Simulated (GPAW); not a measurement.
Consider CdS (zinc-blende (ZnS)1-x(CdS)x, x = 1, F-43m).

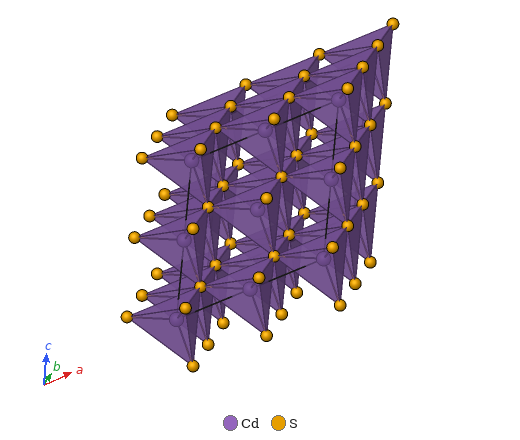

The structure (cadmium purple, sulfur orange). Some periodic images of atoms are drawn too.

```xyz
16
Lattice="0.0000 5.8200 5.8200 5.8200 0.0000 5.8200 5.8200 5.8200 0.0000" Properties=species:S:1:pos:R:3 pbc="T T T"
Cd    0.0000    0.0000    0.0000
S     1.4550    1.4550    1.4550
Cd    2.9100    2.9100    0.0000
S     4.3650    4.3650    1.4550
Cd    2.9100    0.0000    2.9100
S     4.3650    1.4550    4.3650
Cd    5.8200    2.9100    2.9100
S     7.2750    4.3650    4.3650
Cd    0.0000    2.9100    2.9100
S     1.4550    4.3650    4.3650
Cd    2.9100    5.8200    2.9100
S     4.3650    7.2750    4.3650
Cd    2.9100    2.9100    5.8200
S     4.3650    4.3650    7.2750
Cd    5.8200    5.8200    5.8200
S     7.2750    7.2750    7.2750
```

Absorber: atom 2, with 4 Cd at 2.52 Å (tetrahedral). Method: GPAW, PBE, excited-electron core hole (neutral cell), 16-atom cell with 8.2 Å between holes, 4×4×4 k points, dipole transitions, Gaussian full width 0.9 eV up to 4 eV, rising linearly to 3.5 eV at 25 eV.

Q: What does the S K edge look like?

Main maxima up to 24 eV above the zero (height): 3.2 eV (2.17), 6.2 eV (1.82) and 14.2 eV (1.39). A K edge sees empty p states on the absorber. The total-energy difference is 2483.60 eV. One term is added: -16.94 eV, since the hole is spin-paired here and a spin-polarised one costs that much less in the free atom (computed apart). The photon energy is then 2466.66 eV. The functional leaves an error of a few eV in such absolute values.

The S K spectrum (energy from the bottom of the conduction band, which holds the excited electron; intensity scaled to a mean of 1 over the first 20 eV):

```
E (eV)  intensity
  -2.0       0.00
  -0.5       0.00
   1.0       0.22
   2.5       1.63
   4.0       1.73
   5.5       1.34
   7.0       1.28
   8.5       0.84
  10.0       0.46
  11.5       0.54
  13.0       1.13
  14.5       1.37
  16.0       1.00
  17.5       0.70
  19.0       0.68
  20.5       0.77
  22.0       0.88
  23.5       1.10
  25.0       1.27
  26.5       1.21
  28.0       1.09
  29.5       1.06
```

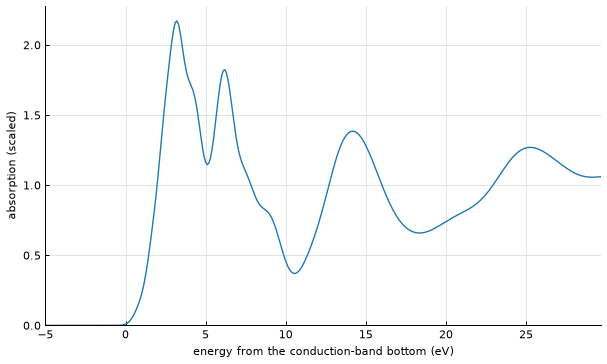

The S K edge.

The mesh is coarse (0.23 Å⁻¹ between points), so small maxima may be mesh ripples. Lifetime broadening is put in by hand, and intensities beyond about 20 eV depend on it and on the partial waves.

Wall times of the underlying runs (GPAW, PBE, CdS, 16 atoms, cutoff 400 eV), all on 4 MPI ranks of Intel Xeon Platinum 8488C (Sapphire Rapids), shared host:

| run | k-mesh | spectrum's k-mesh | empty bands | core hole | wall time |
| --- | --- | --- | --- | --- | --- |
| SCF | 4×4×4 | – | – | – | 52 s |
| core-level spectrum | 3×3×3 | 4×4×4 | 201 | XCH | 3.1 min |

[Banner, clock and machine lines of the logs are left out without a mark of their own.]

[Logs are printed without paths, hosts, clocks, repeated set-up lines and the standing remarks that a program may print on its own settings, such as how far it seeks lower states.]

[Hosts, paths, dates, database ids (printed as entryN), source tags and the programs' standing remarks are cut or masked in the printed files.]

[Lists of maxima count a maximum above −3 eV only where it reaches 4 % of the highest in the window and stands out from its surroundings by 2 % of it (1.5 % where it reaches 55 %); shoulders and weaker maxima are passed over, and of the rest the first, up to two pre-edge ones and the few strongest are named.]
